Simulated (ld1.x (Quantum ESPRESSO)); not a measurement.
# A TM potential for mercury, from input to tests

Task: generate the file, and judge it by its errors in other configurations, its logarithmic derivatives, its ghosts and its cutoff.

Program: ld1.x (Quantum ESPRESSO) 7.5. Reference atom: PBE, scalar-relativistic, spherical and spin-unpolarised. All values are calculated.

**1. The design**

Typed settings, in words:

- element: mercury (Hg, Z = 80)
- type: norm-conserving Troullier–Martins (Kleinman–Bylander form)
- frozen core: [Kr] 4d10 4f14
- valence charge: 20
- reference configuration: 5s2 5p6 5d10 6s0 6p0 (charge +2)
- partial waves: 5s (bound): rc 1.05 bohr; 5p (bound): rc 1.00 bohr; 5d (bound): rc 2.00 bohr
- local potential: the d channel
- core correction: a·sin(br)/r model core inside 0.85 bohr

The nodes and maxima of the atom's own shells, from an earlier all-electron run, set the scale for the radii.

All-electron outer shells of the reference configuration (PBE, scalar-relativistic, ld1.x):

```csv
shell,level (eV),outermost node (bohr),outermost maximum (bohr)
5s,-137.40,0.47,0.82
4f,-115.06,–,0.37
5p,-85.79,0.51,0.93
5d,-28.78,0.55,1.15
6s,-23.36,1.07,2.08
6p,-14.86,1.26,2.67
5f,-4.00,0.66,5.64
```

**2. The generation run**

Input file Hg.in:

```
 &input
   title='Hg', zed=80., rel=1, dft='PBE', iswitch=3,
   config='[Xe] 4f14 5d10 6s0 6p0',
   nld=3, rlderiv=2.20, eminld=-12.0, emaxld=5.0, deld=0.04
 /
 &inputp
   pseudotype=2, tm=.true., lloc=2,
   nlcc=.true., rcore=0.85,
   file_pseudopw='Hg.UPF', file_wfcaegen='ae.wfc', file_wfcncgen='nc.wfc', file_beta='beta', file_chi='chi'
 /
3
5S  1  0   2.00   0.00  1.05  1.05  0.0
5P  2  1   6.00   0.00  1.00  1.00  0.0
5D  3  2  10.00   0.00  2.00  2.00  0.0
 &test
   configts(1)='5s2 5p6 5d10 6s0 6p0'
 /
```

The run is started by

```console
$ ld1.x < Hg.in > Hg.out
```

The output, Hg.out (without the banner and most projector matrices):

```text
     Program LD1 v.7.5
     --------------------------- All-electron run ----------------------------

     Hg
     scalar relativistic calculation

     atomic number is 80.00
     dft =PBE   lsd =0 sic =0 latt =0  beta=0.20 tr2=1.0E-14
     Exchange-correlation= PBE
                           (   1   4   3   4   0   0   0)
     mesh =1279 r(mesh) =  98.78773 a.u. xmin = -7.00 dx = 0.01250
     1 Ry =  13.60569312 eV, c = 137.03599908

     n l     nl                  e(Ry)          e(Ha)          e(eV)
     1 0     1S 1( 2.00)     -6115.6373     -3057.8186    -83207.4839
     2 0     2S 1( 2.00)     -1085.0216      -542.5108    -14762.4715
     2 1     2P 1( 6.00)      -935.6492      -467.8246    -12730.1557
     3 0     3S 1( 2.00)      -258.5526      -129.2763     -3517.7875
     3 1     3P 1( 6.00)      -215.4060      -107.7030     -2930.7485
     4 0     4S 1( 2.00)       -57.9487       -28.9743      -788.4316
     4 1     4P 1( 6.00)       -43.8064       -21.9032      -596.0158
     3 2     3D 1(10.00)      -170.0656       -85.0328     -2313.8602
     5 0     5S 1( 2.00)       -10.0987        -5.0493      -137.3991
     5 1     5P 1( 6.00)        -6.3051        -3.1525       -85.7851
     4 2     4D 1(10.00)       -27.0411       -13.5205      -367.9128
     4 3     4F 1(14.00)        -8.4565        -4.2283      -115.0566
     5 2     5D 1(10.00)        -2.1154        -1.0577       -28.7815
     6 0     6S 1( 0.00)        -1.7168        -0.8584       -23.3588
     6 1     6P 1( 0.00)        -1.0919        -0.5460       -14.8567

     final scf error:  9.4E-15 reached in  27 iterations

     Etot =  -39243.252559 Ry,  -19621.626280 Ha, -533931.651472 eV

     Ekin =   44066.822497 Ry,   22033.411248 Ha,  599559.663798 eV
     Encl =  -97669.980402 Ry,  -48834.990201 Ha,-1328867.780678 eV
     Eh   =   15099.549050 Ry,    7549.774525 Ha,  205439.830669 eV
     Exc  =    -739.643704 Ry,    -369.821852 Ha,  -10063.365261 eV

     normalization and overlap integrals

     s(1S/1S) =  1.000000  <r> =   0.0166  <r2> =    0.0004  r(max) =   0.0102
     s(2S/2S) =  1.000000  <r> =   0.0699  <r2> =    0.0058  r(max) =   0.0589
     s(2P/2P) =  1.000000  <r> =   0.0633  <r2> =    0.0049  r(max) =   0.0488
     s(3S/3S) =  1.000000  <r> =   0.1806  <r2> =    0.0373  r(max) =   0.1662
     s(3P/3P) =  1.000000  <r> =   0.1821  <r2> =    0.0385  r(max) =   0.1662
     s(4S/4S) =  1.000000  <r> =   0.3992  <r2> =    0.1798  r(max) =   0.3746
     s(4P/4P) =  1.000000  <r> =   0.4254  <r2> =    0.2057  r(max) =   0.3938
     s(3D/3D) =  1.000000  <r> =   0.1650  <r2> =    0.0319  r(max) =   0.1361
     s(5S/5S) =  1.000000  <r> =   0.9019  <r2> =    0.9123  r(max) =   0.8232
     s(5P/5P) =  1.000000  <r> =   1.0394  <r2> =    1.2208  r(max) =   0.9328
     s(4D/4D) =  1.000000  <r> =   0.4489  <r2> =    0.2327  r(max) =   0.4037
     s(4F/4F) =  1.000000  <r> =   0.4826  <r2> =    0.2811  r(max) =   0.3653
     s(5D/5D) =  1.000000  <r> =   1.4416  <r2> =    2.4321  r(max) =   1.1537
     s(6S/6S) =  1.000000  <r> =   2.3769  <r2> =    6.3470  r(max) =   2.0761
     s(6P/6P) =  1.000000  <r> =   3.0440  <r2> =   10.4218  r(max) =   2.6657

     ------------------------ End of All-electron run ------------------------

     --------------------- Generating NC pseudopotential ---------------------

      Generating local pot.: lloc=2, matching radius rcloc =   2.0000

      Computing core charge for nlcc:

       r > 0.85 : true rho core
       r < 0.85 : rho core = a sin(br)/r    a=  21.73  b=   3.20

      Integrated core pseudo-charge :   7.32

      Wfc   5S  rcut= 1.044  Using Troullier-Martins method

      Wfc   5P  rcut= 0.993  Using Troullier-Martins method

     ------------------- End of pseudopotential generation -------------------

     [... the all-electron block is printed once more ...]


     Computing logarithmic derivative in   2.19623

       Warning: n=2, l=0 expected 1 nodes, found 2
       Setting wfc to zero for this iteration
       (This warning will only be printed once per wavefunction)

     Computing logarithmic derivative in   2.19623
     Computing the partial wave expansion
     R is outside the sphere for l=    0 j= 0.00
     R is outside the sphere for l=    1 j= 0.00
       no projector for channel:   2

     ---------------------- Testing the pseudopotential ----------------------

     Hg
     scalar relativistic calculation

     atomic number is 80.00   valence charge is 20.00
     dft =PBE   lsd =0 sic =0 latt =0  beta=0.20 tr2=1.0E-14
     mesh =1279 r(mesh) =  98.78773 xmin = -7.00 dx = 0.01250

     n l     nl             e AE (Ry)        e PS (Ry)    De AE-PS (Ry)
     1 0     5S   1( 2.00)      -10.09865      -10.09878        0.00013
     2 1     5P   1( 6.00)       -6.30509       -6.30520        0.00012
     3 2     5D   1(10.00)       -2.11540       -2.11540        0.00000
     2 0     6S   1( 0.00)       -1.71684       -1.71684        0.00000
     3 1     6P   1( 0.00)       -1.09195       -1.07250       -0.01944  !

     eps = 6.4E-16  iter = 17

     Etot =  -39243.252559 Ry,  -19621.626280 Ha, -533931.651472 eV
     Etotps =  -322.657364 Ry,    -161.328682 Ha,   -4389.977079 eV

     Ekin =      97.120522 Ry,      48.560261 Ha,    1321.392017 eV
     Encl =    -605.040844 Ry,    -302.520422 Ha,   -8232.000051 eV
     Ehrt =     234.371752 Ry,     117.185876 Ha,    3188.790136 eV
     Ecxc =     -47.158059 Ry,     -23.579030 Ha,    -641.618085 eV
     (Ecc =     -15.534690 Ry,      -7.767345 Ha,    -211.360230 eV)
     Epseu=      -1.950735 Ry,      -0.975367 Ha,     -26.541095 eV

     ---------------------- End of pseudopotential test ----------------------
```

Wall time 4.6 s (1 thread, shared host). (Generation and the later configuration tests together.)

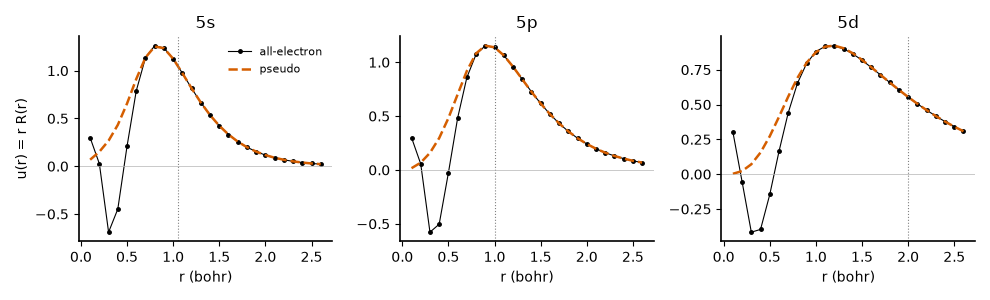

Bound waves of the atom and their pseudo partners (5s, 5p, 5d), with the matching radii dotted. The curves join 26 sampled radii, too few to resolve the innermost nodes.

(Part 1 of 2 ends here.)
